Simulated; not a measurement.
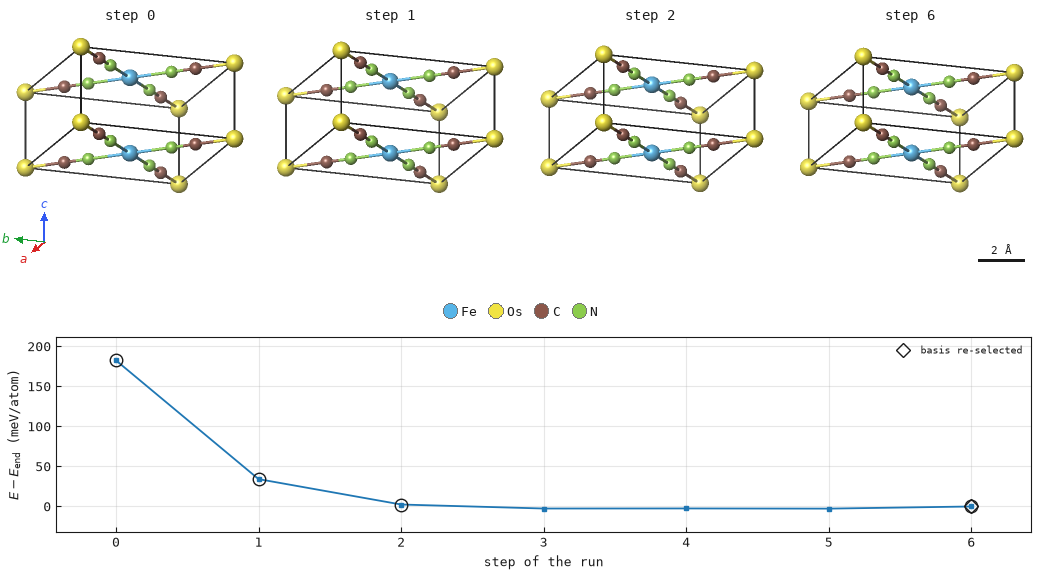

Frames of a relaxation of crystalline FeOsC4N4 (a generated structure, set up in P4/mmm) (coarse preliminary run), marked on the history of the run. The picture is a ball-and-stick view of the cell of the calculation, seen from a free direction.

Computed with an electronic-structure code, DFT PBE, scalar-relativistic, plane waves, PAW.

Input
```yaml
crystal:
  lattice:
    - [7.20683231, 0.0, 0.0]
    - [0.0, 7.20683231, 0.0]
    - [0.0, 0.0, 3.49354995]
  atoms:
    - { symbol: Fe, position: [0.5, 0.5, 0.0], spin: 4.0 }
    - { symbol: Os, position: [0.0, 0.0, 0.0], spin: 1.0 }
    - { symbol: C, position: [0.18602826, 0.81397174, 0.0] }
    - { symbol: C, position: [0.81397174, 0.18602826, 0.0] }
    - { symbol: C, position: [0.18602826, 0.18602826, 0.0] }
    - { symbol: C, position: [0.81397174, 0.81397174, 0.0] }
    - { symbol: "N", position: [0.30082418, 0.69917582, 0.0] }
    - { symbol: "N", position: [0.69917582, 0.30082418, 0.0] }
    - { symbol: "N", position: [0.30082418, 0.30082418, 0.0] }
    - { symbol: "N", position: [0.69917582, 0.69917582, 0.0] }
basis:
  ecutwfc: 420
kpoints:
  mp_grid: { grid: [4, 4, 6] }
hamiltonian:
  xc: pbe
scf:
  occupations: { method: gaussian, width: 0.1 }
  lower_state_search: "off"
output:
  forces: true
  stress: true
  eigenvalues: true
  populations: true
magnetization:
  spin_polarized: true
relax:
  adjacent_minimum: "off"
  f_tol: 0.04
  max_steps: 70
  cell: { stress_tol: 0.4 }
```

Command:
```bash
dft run input.yaml --threads 1 --pin off --max-ram 2560MiB --backend cpu --events-out ev --progress --plain --runs-dir out
```

Question: Describe the path.

Answer: The largest moves relative to the cell, 0.15 Å, are those of N7, N8, N9 and N10. N9 goes along [1 1 0]. By element the largest moves are N 0.15 Å, C 0.13 Å. Fe and Os stay in place. Cell: a = b 7.207 → 7.096 Å (−1.5 %), c 3.494 → 3.051 Å (−12.7 %). Volume −15.3 %. Some distances before and after: Fe1–N10 2.030 → 1.844 Å, Os2–C3 1.896 → 1.994 Å, C3–N7 1.170 → 1.179 Å. The space group stays P4/mmm (No. 123). After 5 accepted moves (6 points after the start) the energy has fallen by 182 meV per atom. The largest force component goes from 2.3 to 0.02 eV/Å. Pressure: 1.87 GPa at the start and −0.29 GPa at the end. The SCF was repeated once at an unchanged geometry on a basis and grid sized afresh for the cell, which shifted the energy by 2.7 meV per atom at most. The run may lie on a higher electronic state than the lowest, so the end point isn't shown to be the ground-state structure. From step 0 to 1: N atoms move most (0.11 Å), volume −5.3 %, energy −148 meV per atom. From step 1 to 2: N atoms move most (0.06 Å), volume −8.2 %, energy −31.7 meV per atom. From step 2 to 6: volume −2.6 %, energy −2.5 meV per atom.

```json
{"step": "0", "E − E(0), meV/atom": "0.00", "largest force component, eV/Å": "2.3380", "pressure, GPa": "1.87", "volume, Å³/atom": "18.145", "note": ""}
{"step": "1", "E − E(0), meV/atom": "-148.28", "largest force component, eV/Å": "0.6848", "pressure, GPa": "-3.14", "volume, Å³/atom": "17.179", "note": ""}
{"step": "2", "E − E(0), meV/atom": "-180.00", "largest force component, eV/Å": "0.1976", "pressure, GPa": "0.36", "volume, Å³/atom": "15.769", "note": ""}
{"step": "3", "E − E(0), meV/atom": "-185.00", "largest force component, eV/Å": "0.1161", "pressure, GPa": "0.22", "volume, Å³/atom": "15.083", "note": ""}
{"step": "4", "E − E(0), meV/atom": "-184.91", "largest force component, eV/Å": "0.0521", "pressure, GPa": "-0.29", "volume, Å³/atom": "15.423", "note": ""}
{"step": "5", "E − E(0), meV/atom": "-185.13", "largest force component, eV/Å": "0.0178", "pressure, GPa": "-0.02", "volume, Å³/atom": "15.364", "note": ""}
{"step": "6", "E − E(0), meV/atom": "-182.46", "largest force component, eV/Å": "0.0201", "pressure, GPa": "-0.29", "volume, Å³/atom": "15.364", "note": "same geometry, new basis"}
```

Limits of the set-up: layers or molecules are held without a dispersion correction, so their spacing is unreliable.

Timing: the PBE cell relaxation behind this (10 atoms in its input) took 2.5 min on one thread of AMD EPYC 9R45 (Zen 5), with a peak memory of 1.2 GiB. The host was shared, so the time is rough. The program was a development build.
